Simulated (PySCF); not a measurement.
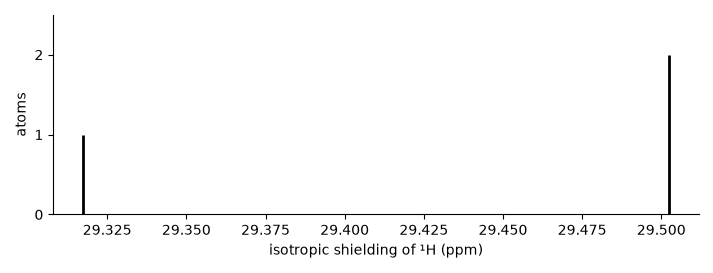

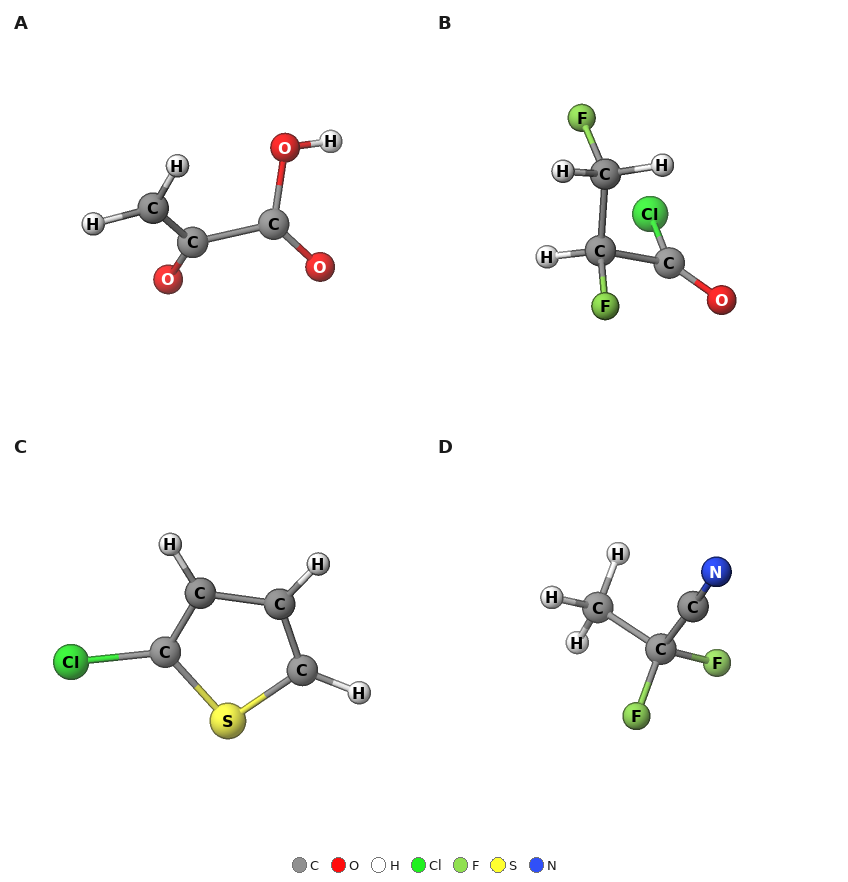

The sticks are computed shieldings of one of the molecules, for one fixed geometry (PBE0-D3(BJ)/def2-SVP) with near-equal lines merged to their mean. Low shielding means a high chemical shift. Method: GIAO PBE0/pcSseg-1 NMR shielding, non-relativistic, gas phase (PySCF 2.14.0).

> Match the spectrum to a structure.

D, `CC(F)(F)C#N`. Its 3 H atoms give lines at 29.32, 29.50 (2 atoms) ppm.

Timing: 4 timed runs behind this (PBE0/pcSseg-1 NMR shielding; inputs of 9 to 10 atoms) needed 7 to 13 s of wall time each, on one thread of Arm Neoverse V1 or Arm Neoverse V2. The hosts were shared with other jobs, which can slow a run.
